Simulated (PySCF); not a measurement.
**C2H7NSi2: NMR shifts at several levels of theory**

Aim: compute the NMR shifts of C2H7NSi2 (`N#CC[SiH2][SiH3]`) at several levels, and see how far they spread and what each costs.

Computed with PySCF 2.14.0, with density-fitted response routines of our own, on a single molecule in the gas phase. Atoms are numbered from 0 throughout.

### 1 Starting geometry

12 atoms, charge 0, multiplicity 1; geometry from: GFN2-xTB. The atoms were then displaced at random by about 0.01 Å, so the start is not that level's minimum.

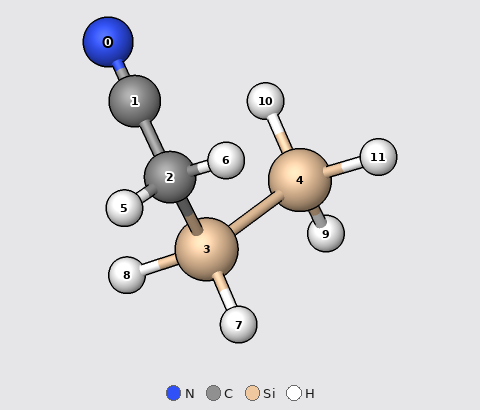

The starting geometry (nitrogen blue, carbon grey, silicon light orange, hydrogen white), atoms numbered.

### 2 Optimising the geometry at PBE0-D3(BJ)/def2-SVP

Job settings and geometry (Å):

```
{"job": {"xc": "PBE0", "basis": "def2-SVP", "d3": "d3bj", "grid": 1, "shake": 0.01, "kind": "geom"}, "charge": 0, "multiplicity": 1}
N     -1.415390     2.484430     0.072110
C     -1.500540     1.374640     0.237140
C     -1.540190    -0.035920     0.413200
Si    -0.070070    -0.856080    -0.601990
Si     1.940700     0.006970     0.026440
H     -2.496700    -0.408240     0.103970
H     -1.390130    -0.254250     1.484540
H     -0.281230    -2.288350    -0.343350
H     -0.467280    -0.644470    -1.986860
H      3.019260    -0.595170    -0.737660
H      2.005670     1.460130    -0.130690
H      2.235580    -0.271960     1.454110
```

Started as:

```bash
> OMP_NUM_THREADS=1 python probes_run.py task.json out
```

This one command runs all jobs of the session in turn.

What it wrote:

```text
step   0  E = -713.44696635  max force = 0.091694
step   1  E = -713.45655645  max force = 0.007512
step   2  E = -713.45691428  max force = 0.002469
step   3  E = -713.45701875  max force = 0.001089
step   4  E = -713.45704102  max force = 0.000841
step   5  E = -713.45705457  max force = 0.000416
optimisation converged
```

Wall time 28 s (1 thread of Arm Neoverse V1, shared host); peak memory 0.46 GiB.

The steps of the relaxation:

```csv
step,energy from step 0 (eV),largest force component (eV/Å)
0,0.0000,4.7151
1,-0.2610,0.3863
2,-0.2707,0.1270
3,-0.2735,0.0560
4,-0.2741,0.0432
5,-0.2745,0.0214
```

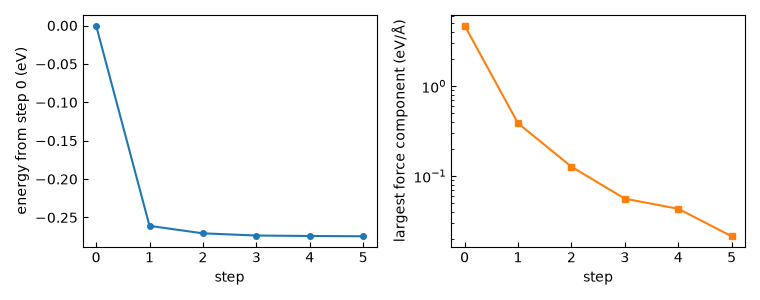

Energy and largest force along the relaxation.

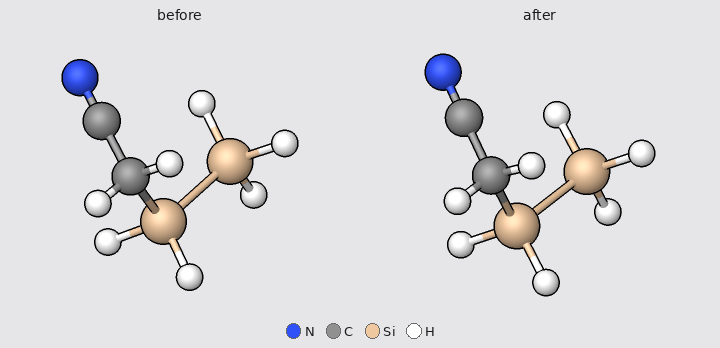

The geometry before (left) and after (right).

Close pairs (by a distance rule), those that changed most:

```csv
bond,before (Å),after (Å),change (Å)
Si3–Si4,2.277,2.344,+0.067
C2–Si3,1.966,1.918,-0.048
Si4–H9,1.452,1.495,+0.042
Si3–H8,1.456,1.494,+0.038
N0–C1,1.125,1.159,+0.033
C2–H5,1.072,1.102,+0.030
Si4–H10,1.463,1.493,+0.029
C1–C2,1.422,1.448,+0.026
```

The final coordinates are the input of the step that follows.

```
                         at the end point                value
  point group (found at 0.08 Å tolerance)                   C1
rotational constants (GHz, main isotopes)  4.290, 1.813, 1.391
                        dipole moment (D)                 3.63
```

### 3 Shielding tensors: PBE0/pcSseg-2

Job settings and geometry (Å):

```
{"job": {"kind": "nmr", "xc": "PBE0", "basis": "pcSseg-2", "pop": false}, "charge": 0, "multiplicity": 1}
N     -1.462618     2.328654    -0.153241
C     -1.565867     1.182390    -0.020722
C     -1.638815    -0.257761     0.110207
Si    -0.345982    -1.141029    -0.996697
Si     1.809708    -0.382006    -0.477025
H     -2.648596    -0.608246    -0.157874
H     -1.459621    -0.540350     1.160640
H     -0.482709    -2.607395    -0.735704
H     -0.685186    -0.871840    -2.426228
H      2.810458    -1.103025    -1.320964
H      1.908236     1.086709    -0.723701
H      2.092894    -0.662832     0.964514
```

Level: GIAO PBE0/pcSseg-2 NMR shielding, non-relativistic, gas phase.

What it wrote:

```text
coarse grid: 10824 points
cycle   1  E = -713.7518109399  dE =  1.443e-01  |g| = 4.379e-01  |ddm| = 2.520e+00
cycle   2  E = -713.6074972165  dE =  1.443e-01  |g| = 9.170e-01  |ddm| = 1.101e+00
cycle   3  E = -713.7958330453  dE = -1.883e-01  |g| = 1.080e-01  |ddm| = 7.300e-01
cycle   4  E = -713.7982216716  dE = -2.389e-03  |g| = 3.552e-02  |ddm| = 9.645e-02
cycle   5  E = -713.7985339571  dE = -3.123e-04  |g| = 6.147e-03  |ddm| = 2.922e-02
cycle   6  E = -713.7985419867  dE = -8.030e-06  |g| = 1.829e-03  |ddm| = 6.887e-03
final grid: 94864 points
cycle   7  E = -713.8099584384  dE = -4.896e-05  |g| = 5.007e-03  |ddm| = 3.439e-02
cycle   8  E = -713.8099564244  dE =  2.014e-06  |g| = 5.590e-03  |ddm| = 7.569e-03
cycle   9  E = -713.8099640309  dE = -7.607e-06  |g| = 1.049e-03  |ddm| = 4.036e-03
cycle  10  E = -713.8099641982  dE = -1.673e-07  |g| = 5.842e-04  |ddm| = 9.623e-04
cycle  11  E = -713.8099642682  dE = -7.008e-08  |g| = 7.045e-05  |ddm| = 3.229e-04
cycle  12  E = -713.8099642693  dE = -1.027e-09  |g| = 1.445e-05  |ddm| = 7.027e-05
cycle  13  E = -713.8099642693  dE = -5.241e-11  |g| = 2.697e-06  |ddm| = 1.705e-05
converged SCF energy = -713.8099642693

GIAO shielding tensors (ppm)
atom      isotropic    diamagn.    paramagn.     s11        s22        s33       span
  0 N      -38.477     336.174    -374.651   -217.467   -198.054    300.090    517.557
  1 C       59.290     265.652    -206.361    -59.597    -53.756    291.225    350.822
  2 C      186.448     247.294     -60.846    176.386    179.845    203.113     26.727
  3 Si     406.313     880.103    -473.790    376.436    398.822    443.683     67.247
  4 Si     452.892     880.817    -427.925    448.934    453.497    456.244      7.309
  5 H       29.313      27.025       2.288     24.147     27.480     36.311     12.164
  6 H       29.678      30.599      -0.922     25.498     27.584     35.952     10.454
  7 H       27.114      29.108      -1.994     23.844     25.200     32.297      8.453
  8 H       27.024      29.128      -2.103     23.878     25.358     31.837      7.959
  9 H       27.651      28.652      -1.001     24.671     25.212     33.070      8.399
 10 H       27.268      30.367      -3.099     23.994     26.065     31.747      7.753
 11 H       27.674      30.035      -2.361     24.664     25.713     32.644      7.980
```

Wall time 38 s (1 thread of Arm Neoverse V1, shared host); peak memory 1.1 GiB.

The references, computed at this level on geometries of the same kind, shield at (ppm): ¹H TMS 31.25, ¹³C TMS 184.1, ²⁹Si TMS 341.3, ¹⁵N NH3 261.7. Their shielding less the atom's gives the shift. The references are single molecules in the gas phase, so shifts against H2O, NH3, PH3, H3PO4 or CFCl3 are not on the usual liquid scales and can be off by tens of ppm. Atoms listed in one row are averaged.

```
       atoms                                          environment  σ (ppm)  δ (ppm)
          C1                                       nitrile carbon     59.3    124.8
          C2                 sp3 CH2 bonded to Si, α to a nitrile    186.4     -2.3
      H7, H8                hydrogen on a silicon bonded to C, Si    27.07     4.18
H9, H10, H11                   hydrogen on a silicon bonded to Si    27.53     3.71
      H5, H6  hydrogen on an sp3 CH2 bonded to Si, α to a nitrile    29.50     1.75
          N0                                     nitrile nitrogen    -38.5    300.2
         Si3                         silicon bonded to C, Si, 2 H    406.3    -65.0
         Si4                            silicon bonded to Si, 3 H    452.9   -111.6
```

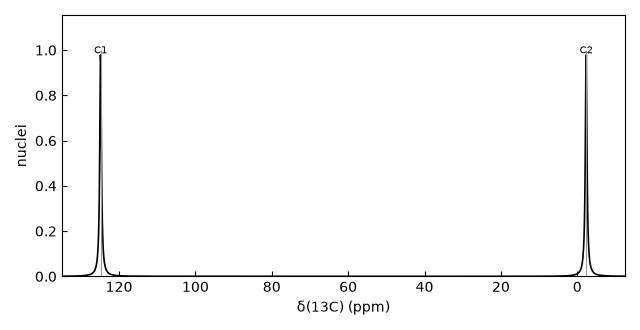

¹³C lines at the computed shifts, without couplings. Lines are broadened to a width of 0.51 ppm (Lorentzian).

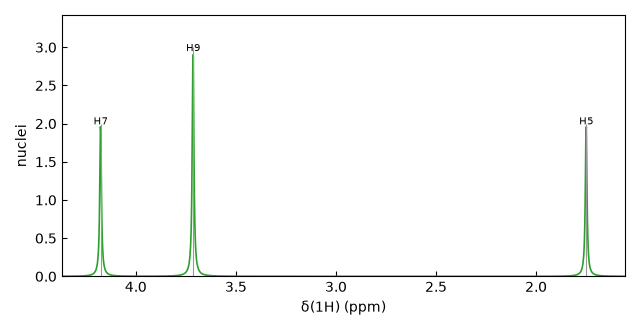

¹H lines at the computed shifts, without couplings. Lines are broadened to a width of 0.01 ppm (Lorentzian).

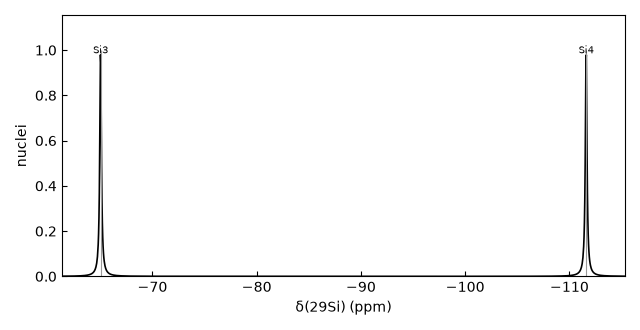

²⁹Si lines at the computed shifts, without couplings. Lines are broadened to a width of 0.19 ppm (Lorentzian).

### 4 NMR shieldings: mPW1PW91/pcSseg-2

Same as in step 3 but for these lines:

```diff
@@ -1,2 +1,2 @@
-{"job": {"kind": "nmr", "xc": "PBE0", "basis": "pcSseg-2", "pop": false}, "charge": 0, "multiplicity": 1}
+{"job": {"kind": "nmr", "xc": "mPW1PW91", "basis": "pcSseg-2", "pop": false}, "charge": 0, "multiplicity": 1}
 N     -1.462618     2.328654    -0.153241
```

Method: GIAO mPW1PW91/pcSseg-2 NMR shielding, non-relativistic, gas phase.

What it wrote:

```text
coarse grid: 10824 points
cycle   1  E = -714.1473233983  dE =  1.442e-01  |g| = 4.459e-01  |ddm| = 2.512e+00
cycle   2  E = -713.9962437403  dE =  1.511e-01  |g| = 9.365e-01  |ddm| = 1.124e+00
cycle   3  E = -714.1933262855  dE = -1.971e-01  |g| = 1.082e-01  |ddm| = 7.636e-01
cycle   4  E = -714.1957656548  dE = -2.439e-03  |g| = 3.562e-02  |ddm| = 9.982e-02
cycle   5  E = -714.1960794766  dE = -3.138e-04  |g| = 6.193e-03  |ddm| = 2.929e-02
cycle   6  E = -714.1960878253  dE = -8.349e-06  |g| = 1.790e-03  |ddm| = 7.098e-03
final grid: 94864 points
cycle   7  E = -714.2066607335  dE = -4.252e-05  |g| = 3.950e-03  |ddm| = 3.522e-02
cycle   8  E = -714.2066588074  dE =  1.926e-06  |g| = 4.774e-03  |ddm| = 6.114e-03
cycle   9  E = -714.2066642031  dE = -5.396e-06  |g| = 1.184e-03  |ddm| = 3.366e-03
cycle  10  E = -714.2066644780  dE = -2.749e-07  |g| = 3.552e-04  |ddm| = 8.607e-04
cycle  11  E = -714.2066645037  dE = -2.575e-08  |g| = 4.305e-05  |ddm| = 2.151e-04
cycle  12  E = -714.2066645042  dE = -4.322e-10  |g| = 8.413e-06  |ddm| = 5.794e-05
converged SCF energy = -714.2066645042

GIAO shielding tensors (ppm)
atom      isotropic    diamagn.    paramagn.     s11        s22        s33       span
  0 N      -39.597     336.104    -375.701   -219.160   -199.770    300.140    519.299
  1 C       58.800     265.674    -206.873    -60.364    -54.553    291.318    351.682
  2 C      185.647     247.364     -61.717    175.612    179.016    202.311     26.699
  3 Si     404.136     880.241    -476.104    374.354    397.110    440.945     66.591
  4 Si     450.143     880.940    -430.797    446.311    450.864    453.252      6.941
  5 H       29.367      27.011       2.356     24.234     27.545     36.322     12.088
  6 H       29.726      30.615      -0.889     25.572     27.643     35.961     10.389
  7 H       27.189      29.175      -1.986     23.934     25.284     32.348      8.414
  8 H       27.097      29.204      -2.107     23.968     25.438     31.884      7.916
  9 H       27.717      28.715      -0.999     24.760     25.292     33.098      8.338
 10 H       27.332      30.461      -3.128     24.075     26.143     31.779      7.705
 11 H       27.736      30.132      -2.396     24.745     25.794     32.669      7.924
```

It took 37 s on 1 thread of Arm Neoverse V1, shared host; peak memory 1.2 GiB.

This run: δ C1 124.7, C2 -2.1, N0 300.1, Si3 -64.1, H7 4.15, H9 3.70 ppm (means over like atoms).

### 5 Nuclear shieldings: WP04/pcSseg-2

Same as in step 4 but for these lines:

```diff
@@ -1,2 +1,2 @@
-{"job": {"kind": "nmr", "xc": "mPW1PW91", "basis": "pcSseg-2", "pop": false}, "charge": 0, "multiplicity": 1}
+{"job": {"kind": "nmr", "xc": "WP04", "basis": "pcSseg-2", "pop": false}, "charge": 0, "multiplicity": 1}
 N     -1.462618     2.328654    -0.153241
```

Method: GIAO WP04/pcSseg-2 NMR shielding, non-relativistic, gas phase.

What it wrote:

```text
coarse grid: 10824 points
cycle   1  E = -723.8802635416  dE =  1.063e-01  |g| = 6.623e-01  |ddm| = 2.470e+00
cycle   2  E = -723.5290106962  dE =  3.513e-01  |g| = 1.360e+00  |ddm| = 1.576e+00
cycle   3  E = -723.9543792361  dE = -4.254e-01  |g| = 3.195e-01  |ddm| = 1.186e+00
cycle   4  E = -723.9773726925  dE = -2.299e-02  |g| = 5.935e-02  |ddm| = 2.039e-01
cycle   5  E = -723.9782025377  dE = -8.298e-04  |g| = 1.816e-02  |ddm| = 5.431e-02
cycle   6  E = -723.9782718198  dE = -6.928e-05  |g| = 4.317e-03  |ddm| = 1.770e-02
cycle   7  E = -723.9782763763  dE = -4.557e-06  |g| = 7.134e-04  |ddm| = 4.518e-03
final grid: 94864 points
cycle   8  E = -723.9963734688  dE = -6.662e-05  |g| = 4.746e-03  |ddm| = 4.625e-02
cycle   9  E = -723.9963712528  dE =  2.216e-06  |g| = 5.374e-03  |ddm| = 8.107e-03
cycle  10  E = -723.9963780093  dE = -6.757e-06  |g| = 1.703e-03  |ddm| = 4.295e-03
cycle  11  E = -723.9963785017  dE = -4.924e-07  |g| = 8.431e-04  |ddm| = 1.303e-03
cycle  12  E = -723.9963786448  dE = -1.431e-07  |g| = 1.531e-04  |ddm| = 4.746e-04
cycle  13  E = -723.9963786499  dE = -5.095e-09  |g| = 3.196e-05  |ddm| = 1.414e-04
cycle  14  E = -723.9963786501  dE = -2.403e-10  |g| = 4.787e-06  |ddm| = 3.379e-05
converged SCF energy = -723.9963786501

GIAO shielding tensors (ppm)
atom      isotropic    diamagn.    paramagn.     s11        s22        s33       span
  0 N      -44.092     331.552    -375.644   -225.704   -207.787    301.216    526.920
  1 C       51.504     265.392    -213.889    -71.220    -65.216    290.947    362.166
  2 C      171.458     247.471     -76.013    161.128    164.599    188.647     27.519
  3 Si     381.253     882.472    -501.219    351.798    379.921    412.041     60.244
  4 Si     421.019     882.893    -461.875    417.740    420.961    424.354      6.614
  5 H       29.728      27.274       2.454     25.052     28.103     36.030     10.978
  6 H       30.058      31.646      -1.588     26.270     28.183     35.721      9.451
  7 H       28.051      29.856      -1.805     25.048     26.236     32.868      7.820
  8 H       27.943      30.007      -2.064     25.055     26.378     32.398      7.343
  9 H       28.463      29.271      -0.809     25.769     26.225     33.394      7.625
 10 H       28.115      31.502      -3.387     25.123     27.068     32.153      7.031
 11 H       28.482      31.230      -2.748     25.744     26.734     32.968      7.225
```

It took 39 s on 1 thread of Arm Neoverse V1, shared host; peak memory 1.1 GiB.

Key values: δ C1 120.6, C2 0.6, N0 288.8, Si3 -53.3, H7 3.61, H9 3.26 ppm (means over like atoms).

### 6 NMR shieldings: B97-2/pcSseg-2

Same as in step 5 but for these lines:

```diff
@@ -1,2 +1,2 @@
-{"job": {"kind": "nmr", "xc": "WP04", "basis": "pcSseg-2", "pop": false}, "charge": 0, "multiplicity": 1}
+{"job": {"kind": "nmr", "xc": "B97-2", "basis": "pcSseg-2", "pop": false}, "charge": 0, "multiplicity": 1}
 N     -1.462618     2.328654    -0.153241
```

Method: GIAO B97-2/pcSseg-2 NMR shielding, non-relativistic, gas phase.

What it wrote:

```text
coarse grid: 10824 points
cycle   1  E = -714.1389644339  dE =  1.333e-01  |g| = 4.449e-01  |ddm| = 2.530e+00
cycle   2  E = -713.9722853179  dE =  1.667e-01  |g| = 9.647e-01  |ddm| = 1.182e+00
cycle   3  E = -714.1848945902  dE = -2.126e-01  |g| = 1.160e-01  |ddm| = 8.128e-01
cycle   4  E = -714.1878455898  dE = -2.951e-03  |g| = 3.596e-02  |ddm| = 1.062e-01
cycle   5  E = -714.1881701106  dE = -3.245e-04  |g| = 6.347e-03  |ddm| = 3.004e-02
cycle   6  E = -714.1881796042  dE = -9.494e-06  |g| = 1.738e-03  |ddm| = 7.877e-03
final grid: 94864 points
cycle   7  E = -714.1957863542  dE = -6.455e-05  |g| = 5.219e-03  |ddm| = 5.350e-02
cycle   8  E = -714.1957831690  dE =  3.185e-06  |g| = 5.280e-03  |ddm| = 6.539e-03
cycle   9  E = -714.1957870714  dE = -3.902e-06  |g| = 3.208e-03  |ddm| = 5.197e-03
cycle  10  E = -714.1957892320  dE = -2.161e-06  |g| = 6.069e-04  |ddm| = 1.859e-03
cycle  11  E = -714.1957893144  dE = -8.243e-08  |g| = 5.541e-05  |ddm| = 4.199e-04
cycle  12  E = -714.1957893149  dE = -4.771e-10  |g| = 2.014e-05  |ddm| = 5.755e-05
converged SCF energy = -714.1957893149

GIAO shielding tensors (ppm)
atom      isotropic    diamagn.    paramagn.     s11        s22        s33       span
  0 N      -32.444     336.493    -368.937   -208.426   -189.535    300.629    509.056
  1 C       61.373     266.175    -204.803    -56.198    -50.413    290.729    346.927
  2 C      185.211     247.512     -62.300    175.343    178.615    201.675     26.332
  3 Si     410.100     880.454    -470.354    380.939    403.407    445.955     65.016
  4 Si     455.014     881.124    -426.111    451.431    455.766    457.845      6.415
  5 H       29.427      26.902       2.524     24.346     27.641     36.293     11.946
  6 H       29.788      30.784      -0.996     25.679     27.741     35.943     10.263
  7 H       27.309      29.336      -2.028     24.094     25.420     32.412      8.318
  8 H       27.219      29.390      -2.170     24.126     25.579     31.952      7.826
  9 H       27.825      28.857      -1.032     24.909     25.428     33.139      8.229
 10 H       27.449      30.720      -3.271     24.234     26.284     31.831      7.597
 11 H       27.847      30.362      -2.514     24.899     25.930     32.712      7.813
```

It took 36 s on 1 thread of Arm Neoverse V1, shared host; peak memory 1.1 GiB.

This run: δ C1 122.1, C2 -1.8, N0 292.0, Si3 -62.5, H7 4.10, H9 3.65 ppm (means over like atoms).

### 7 Shielding tensors: BHandHLYP/pcSseg-2

Same as in step 6 but for these lines:

```diff
@@ -1,2 +1,2 @@
-{"job": {"kind": "nmr", "xc": "B97-2", "basis": "pcSseg-2", "pop": false}, "charge": 0, "multiplicity": 1}
+{"job": {"kind": "nmr", "xc": "BHandHLYP", "basis": "pcSseg-2", "pop": false}, "charge": 0, "multiplicity": 1}
 N     -1.462618     2.328654    -0.153241
```

Level: GIAO BHandHLYP/pcSseg-2 NMR shielding, non-relativistic, gas phase.

What it wrote:

```text
coarse grid: 10824 points
cycle   1  E = -714.0623744655  dE =  1.802e-01  |g| = 4.673e-01  |ddm| = 2.467e+00
cycle   2  E = -713.9940356055  dE =  6.834e-02  |g| = 7.734e-01  |ddm| = 8.753e-01
cycle   3  E = -714.1238539374  dE = -1.298e-01  |g| = 5.018e-02  |ddm| = 5.159e-01
cycle   4  E = -714.1244662139  dE = -6.123e-04  |g| = 2.722e-02  |ddm| = 7.341e-02
cycle   5  E = -714.1246438785  dE = -1.777e-04  |g| = 3.626e-03  |ddm| = 2.552e-02
cycle   6  E = -714.1246475534  dE = -3.675e-06  |g| = 1.468e-03  |ddm| = 4.621e-03
final grid: 94864 points
cycle   7  E = -714.1348433922  dE = -1.607e-05  |g| = 2.764e-03  |ddm| = 2.066e-02
cycle   8  E = -714.1348431084  dE =  2.838e-07  |g| = 2.971e-03  |ddm| = 3.981e-03
cycle   9  E = -714.1348450273  dE = -1.919e-06  |g| = 8.351e-04  |ddm| = 2.015e-03
cycle  10  E = -714.1348451658  dE = -1.386e-07  |g| = 1.851e-04  |ddm| = 5.445e-04
cycle  11  E = -714.1348451727  dE = -6.820e-09  |g| = 3.523e-05  |ddm| = 1.430e-04
cycle  12  E = -714.1348451729  dE = -2.724e-10  |g| = 7.613e-06  |ddm| = 3.426e-05
converged SCF energy = -714.1348451729

GIAO shielding tensors (ppm)
atom      isotropic    diamagn.    paramagn.     s11        s22        s33       span
  0 N      -42.387     333.734    -376.121   -223.467   -203.084    299.389    522.856
  1 C       57.351     266.759    -209.408    -63.947    -57.637    293.639    357.586
  2 C      187.514     244.867     -57.353    178.386    181.571    202.585     24.200
  3 Si     406.459     878.567    -472.109    378.657    400.046    440.674     62.017
  4 Si     451.082     879.287    -428.205    447.588    451.664    453.995      6.407
  5 H       29.613      27.394       2.218     24.503     27.703     36.631     12.128
  6 H       29.984      30.787      -0.803     25.835     27.803     36.313     10.478
  7 H       27.509      29.209      -1.700     24.278     25.557     32.692      8.414
  8 H       27.410      29.198      -1.789     24.316     25.722     32.191      7.875
  9 H       27.972      28.772      -0.800     25.035     25.561     33.320      8.285
 10 H       27.595      30.475      -2.880     24.330     26.466     31.990      7.659
 11 H       27.995      30.175      -2.180     25.013     26.091     32.882      7.869
```

It took 38 s on 1 thread of Arm Neoverse V1, shared host; peak memory 1.1 GiB.

In short: δ C1 126.9, C2 -3.2, N0 302.2, Si3 -60.7, H7 3.99, H9 3.59 ppm (means over like atoms).

### 8 Nuclear shieldings: CAM-B3LYP/pcSseg-2

Same as in step 7 but for these lines:

```diff
@@ -1,2 +1,2 @@
-{"job": {"kind": "nmr", "xc": "BHandHLYP", "basis": "pcSseg-2", "pop": false}, "charge": 0, "multiplicity": 1}
+{"job": {"kind": "nmr", "xc": "CAM-B3LYP", "basis": "pcSseg-2", "pop": false}, "charge": 0, "multiplicity": 1}
 N     -1.462618     2.328654    -0.153241
```

Method: GIAO CAM-B3LYP/pcSseg-2 NMR shielding, non-relativistic, gas phase.

What it wrote:

```text
coarse grid: 10824 points
cycle   1  E = -714.0825874477  dE =  1.594e-01  |g| = 5.015e-01  |ddm| = 2.463e+00
cycle   2  E = -713.9808001184  dE =  1.018e-01  |g| = 8.902e-01  |ddm| = 9.918e-01
cycle   3  E = -714.1481741829  dE = -1.674e-01  |g| = 5.872e-02  |ddm| = 5.839e-01
cycle   4  E = -714.1488758375  dE = -7.017e-04  |g| = 3.050e-02  |ddm| = 7.812e-02
cycle   5  E = -714.1490887198  dE = -2.129e-04  |g| = 4.387e-03  |ddm| = 2.748e-02
cycle   6  E = -714.1490936833  dE = -4.964e-06  |g| = 1.768e-03  |ddm| = 5.537e-03
final grid: 94864 points
cycle   7  E = -714.1636795713  dE = -2.615e-05  |g| = 3.471e-03  |ddm| = 2.280e-02
cycle   8  E = -714.1636797082  dE = -1.368e-07  |g| = 3.249e-03  |ddm| = 4.635e-03
cycle   9  E = -714.1636819906  dE = -2.282e-06  |g| = 8.777e-04  |ddm| = 2.164e-03
cycle  10  E = -714.1636821307  dE = -1.401e-07  |g| = 2.929e-04  |ddm| = 5.961e-04
cycle  11  E = -714.1636821472  dE = -1.651e-08  |g| = 4.583e-05  |ddm| = 1.978e-04
cycle  12  E = -714.1636821475  dE = -3.760e-10  |g| = 7.264e-06  |ddm| = 4.242e-05
converged SCF energy = -714.1636821475

GIAO shielding tensors (ppm)
atom      isotropic    diamagn.    paramagn.     s11        s22        s33       span
  0 N      -39.401     334.182    -373.583   -219.376   -199.600    300.774    520.150
  1 C       55.628     264.980    -209.351    -65.878    -59.438    292.201    358.078
  2 C      185.799     244.877     -59.078    176.307    179.661    201.431     25.124
  3 Si     393.468     879.023    -485.555    363.302    385.897    431.206     67.904
  4 Si     441.147     879.880    -438.733    436.917    442.377    444.147      7.229
  5 H       29.519      27.827       1.693     24.450     27.700     36.408     11.959
  6 H       29.882      30.728      -0.846     25.774     27.797     36.075     10.301
  7 H       27.303      28.969      -1.666     24.084     25.401     32.423      8.338
  8 H       27.210      28.939      -1.729     24.122     25.567     31.940      7.818
  9 H       27.805      28.562      -0.756     24.878     25.409     33.129      8.251
 10 H       27.425      30.095      -2.670     24.181     26.298     31.797      7.616
 11 H       27.831      29.838      -2.007     24.863     25.932     32.698      7.835
```

It took 54 s on 1 thread of Arm Neoverse V1, shared host; peak memory 1.4 GiB.

In short: δ C1 126.9, C2 -3.2, N0 301.2, Si3 -64.5, H7 4.08, H9 3.65 ppm (means over like atoms).

[end of part 1 of 2]
